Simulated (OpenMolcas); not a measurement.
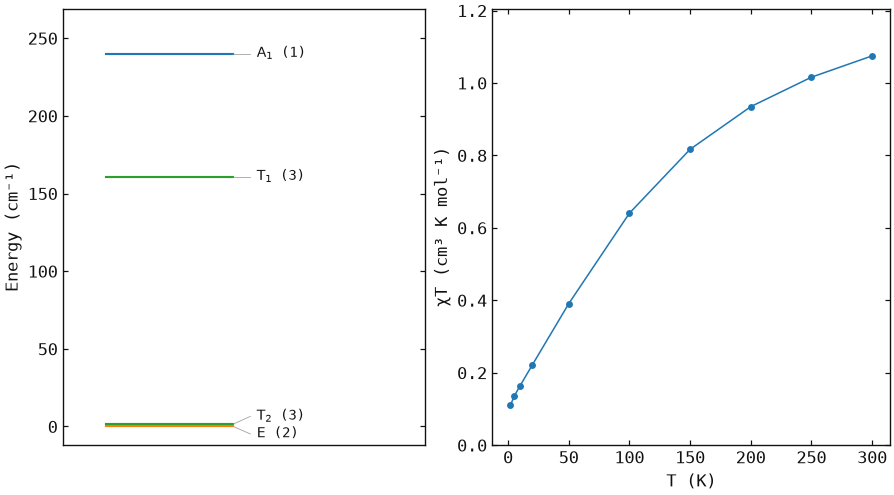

Levels of a 3d ion of charge +2 as a dopant in LiF, a cluster with its 6 nearest F⁻ at 2.014 Å (octahedron) embedded in model potentials and point charges; the geometry was set, not optimised. Labels give the representation in O, Td, D4 or D3 as the site allows (double group for half-integer spin) where it could be assigned and, in brackets, the degeneracy; spin-free states, where drawn, share the zero of the spin-orbit levels. Computed with OpenMolcas: state-averaged CASSCF, the open shell active, basis ANO-RCC-VTZP on the metal and ANO-RCC-VDZP on the ligands, DKH2 scalar Hamiltonian, spin-orbit coupling by RASSI with atomic mean-field integrals. Powder susceptibility by Van Vleck's formula.

> Which ion is the dopant?

Ti²⁺ (3d²). The ground level is E, doubly degenerate, 100 % from states of spin multiplicity 3. Its principal g values are all close to zero. The next level lies at 1.5 cm⁻¹ (T₂). χT is 0.110 cm³ K mol⁻¹ at 2 K and 1.07 at 300 K, an effective moment of 2.93 μB. The active orbitals hold 91 to 95 % metal character (Löwdin), and the Mulliken charge of the metal is +1.71.

Note: the geometry is set by hand, with no relaxation and no charge compensation.

Cost: the OpenMolcas run behind this (19 atoms in its input) took 19 s on one thread of Arm Neoverse V1. The command was `OMP_NUM_THREADS=1 MOLCAS_MEM=2457 MOLCAS_PROJECT=a pymolcas a.inp > a.log`. The host was shared with other jobs.
